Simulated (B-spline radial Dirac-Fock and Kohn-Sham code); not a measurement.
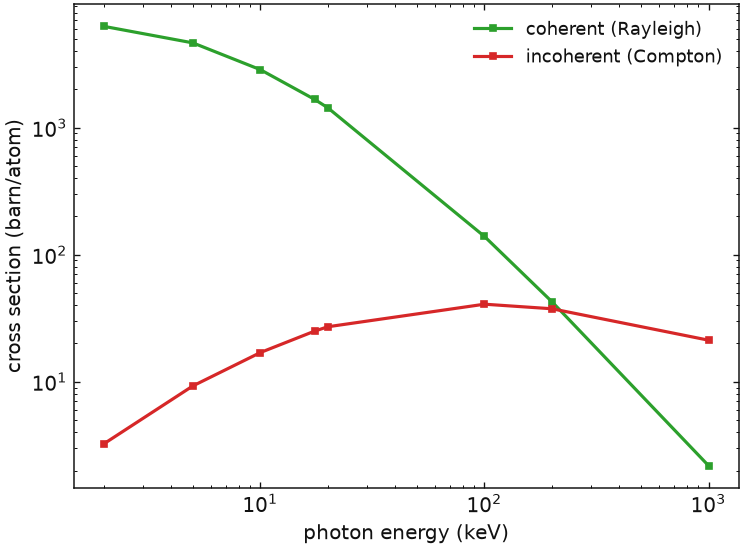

Coherent and incoherent photon scattering cross sections against photon energy, computed at the marked points and joined by straight lines. System: rutherfordium in charge state +2 (Rf²⁺). Level of theory: Thomson × f² and Klein–Nishina × S on Dirac–Fock densities, without anomalous dispersion; calculated with a radial B-spline solver.

Where does Compton scattering overtake Rayleigh scattering?

Answer. Between 200 keV and 1.00 MeV.

What are the two cross sections at 1.000 MeV?

Answer. Coherent 2.18 b, incoherent 21.2 b.
